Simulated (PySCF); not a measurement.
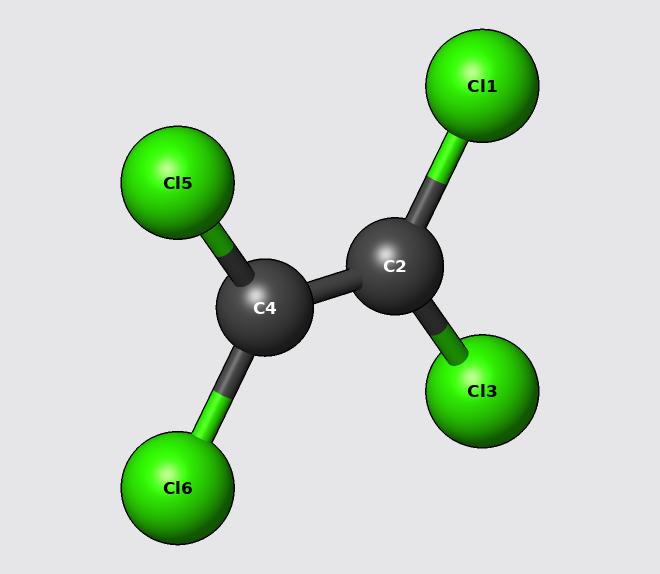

Computed geometry: PBE0-D3(BJ)/def2-SVP optimisation. No frequency run is at hand to confirm it as a minimum. Method: delta-SCF UKS B3LYP, pcX-2 on the ionised atom, pcseg-1 elsewhere, spin-free X2C (PySCF 2.14.0).

Give the core-electron binding energies (to vacuum; p and d levels without spin–orbit splitting) of Cl1 1s, Cl1 2p, C2 1s.

```json
{"atom": "Cl1", "level": "1s", "binding energy (eV)": "2827.3"}
{"atom": "Cl1", "level": "2p", "binding energy (eV)": "207.2"}
{"atom": "C2", "level": "1s", "binding energy (eV)": "293.6"}
```

Time and hardware: the PySCF run behind this (6 atoms in its input) took 9.7 s of wall time on one thread of AMD EPYC 9R45, with a peak memory of 0.54 GiB. The host was shared, so the time is rough.
